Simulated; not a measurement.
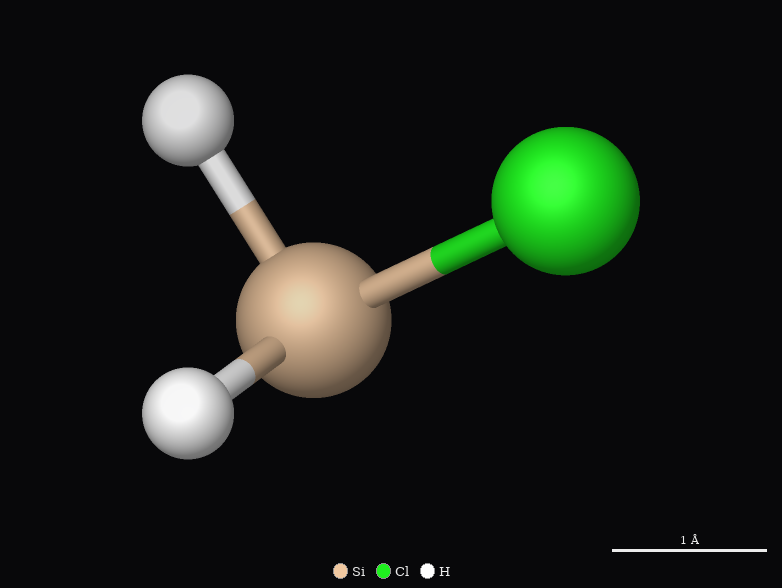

(Drawn from a calculation with the program.)

Rendered structure (ball-and-stick style).

State: charge −1, singlet.

> Which formula does it have?

ClH2Si(-), 4 atoms: 1 chlorine, 2 hydrogen and 1 silicon.

> How many bonds of each kind are drawn?

2 Si–H, 1 Cl–Si.

> Give the symmetry (Schoenflies symbol).

Cs.

> What is its SMILES?

[SiH2-]Cl

The PBE0-D4/def2-TZVPD relaxation behind this (4 atoms in its input) took 8 s (wall time) on 2 threads of Intel Xeon Platinum 8175M. The host was shared, so the time is rough. The program was a development build.
